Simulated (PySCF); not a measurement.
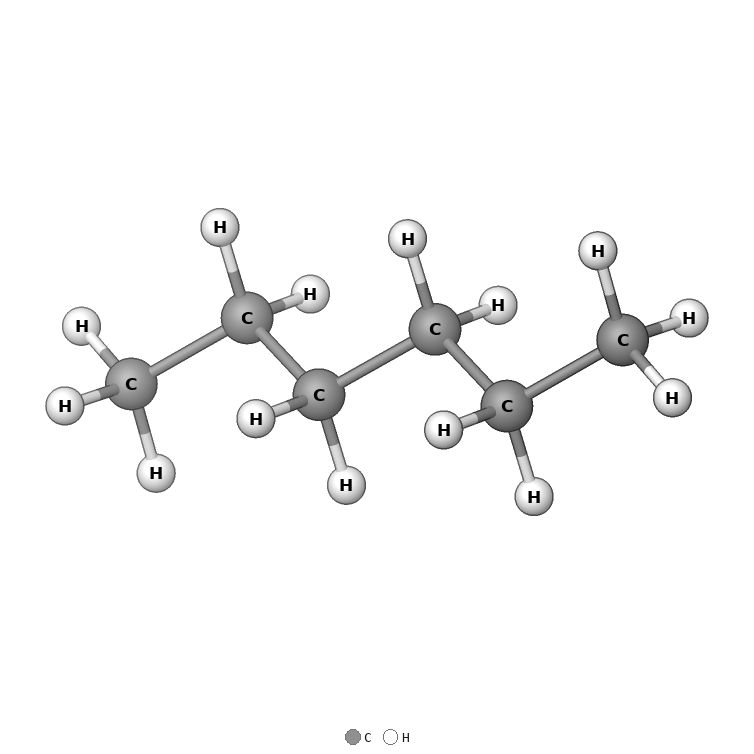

The geometry was computed by an optimisation with PBE0-D3(BJ)/def2-SVP. No frequency run is at hand to confirm it as a minimum. Method: PBE0/pcSseg-1, gas phase (PySCF 2.14.0).

**Give the HOMO–LUMO gap at this level.**

10.40 eV.

**What is the HOMO energy (Kohn–Sham orbital)?**

−8.83 eV.

Cost: the PBE0/pcSseg-1 NMR shielding run behind this (20 atoms in its input) needed 23 s on one thread (processor not recorded).
